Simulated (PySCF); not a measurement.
## Electronic structure of C₆H₁₀ClF in real space

The calculation's input:

```
{"job": {"kind": "nmr", "xc": "PBE0", "basis": "pcSseg-1", "pop": false}, "charge": 0, "multiplicity": 1}
F      0.441313     2.512870     0.839346
C      0.128593     1.495677    -0.047483
C     -1.149834     0.812407     0.407533
C     -1.350412    -0.429775    -0.447584
C     -0.330815    -1.481006    -0.026644
C      1.114746    -0.960222    -0.014282
Cl     1.895884    -1.522890     1.514405
C      1.341523     0.556337    -0.160240
H     -0.044655     2.002264    -1.006623
H     -1.984738     1.507616     0.311332
H     -1.055155     0.534928     1.458701
H     -2.354201    -0.832170    -0.309190
H     -1.230968    -0.174838    -1.502791
H     -0.392971    -2.349343    -0.684361
H     -0.592888    -1.815728     0.978524
H      1.690528    -1.461458    -0.795200
H      2.050095     0.872660     0.607651
H      1.823955     0.732671    -1.123094
```

Command:

```sh
OMP_NUM_THREADS=1 python ens_run.py task.json out
```

Geometry: GFN2-xTB.

Level of theory: PBE0/pcSseg-1, SCF density, gas phase, non-relativistic in PySCF 2.14.0.

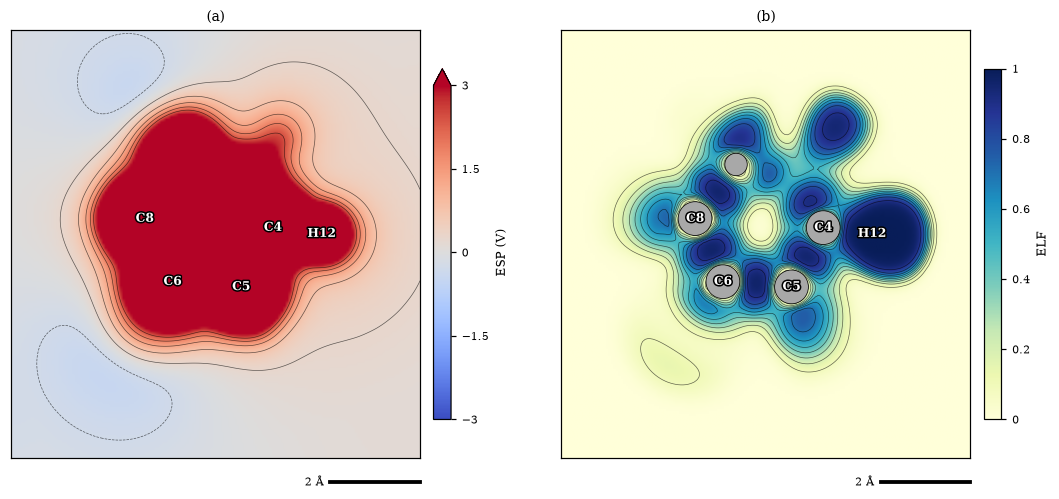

Figure 1. (a) molecular electrostatic potential; (b) electron localisation function on the plane of atoms C5, C6 and C8. Grey discs cover the atomic cores in the ELF map.

Q: What do the fields say about this system?

A: The section cuts through C and H sites.
C–C (1.52 Å): the ELF peaks at about 0.95 between the atoms, as expected for a shared electron pair.
C–H (1.09 Å): the ELF climbs to about 1 towards the hydrogen, as it does in any bond to H (an ordinary covalent bond to hydrogen).
In this plane, outside the dense part of the molecule, the potential is most negative (−0.5 V) near Cl7, which lies off the plane.

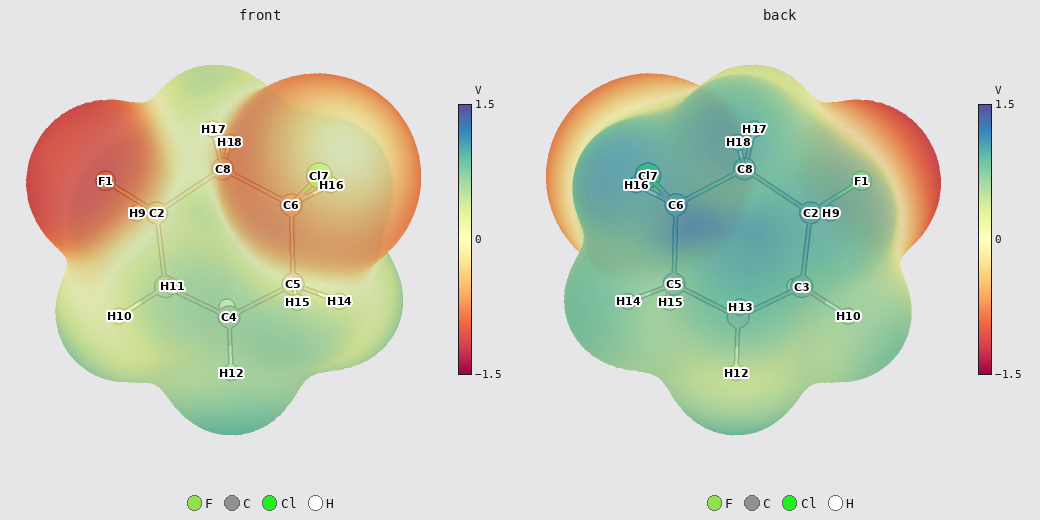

Figure 2. The electrostatic potential painted on the density surface at 0.002 e/bohr³, seen from the front and from behind; red is negative and blue positive.

Q: Where is the surface potential most negative and most positive?

A: The most negative region (about −1.1 V) lies over F1, the most positive (about +1.1 V) over the C and H atoms.

Q: How polar is the molecule by this calculation?

A: Its dipole moment is 3.26 D.

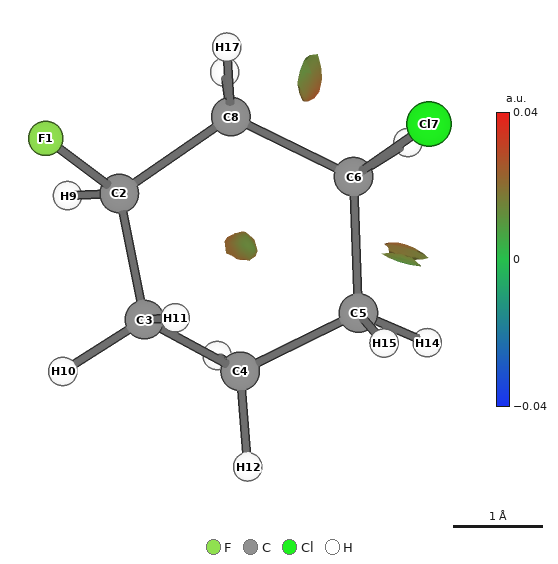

Figure 3. Non-covalent interaction (NCI) plot: the surface where the reduced density gradient is 0.5, for densities under 0.05 a.u., coloured by sign(λ₂)ρ; seen across its widest extent.

Q: What holds or crowds the atoms apart from the covalent bonds?

A:
- Near H15, C5 and Cl7: mostly steric crowding (olive to red)
- Near H17, C8 and Cl7: mostly steric crowding (olive to red)
- Inside the ring or cage of C2, C3, C4, C5, C6 and C8: steric crowding (red)

Timing: the PBE0/pcSseg-1 NMR shielding run behind this (18 atoms in its input) needed 32 s of wall time on one thread of Arm Neoverse V2, with a peak memory of 0.92 GiB. The host was shared, so the time is rough.
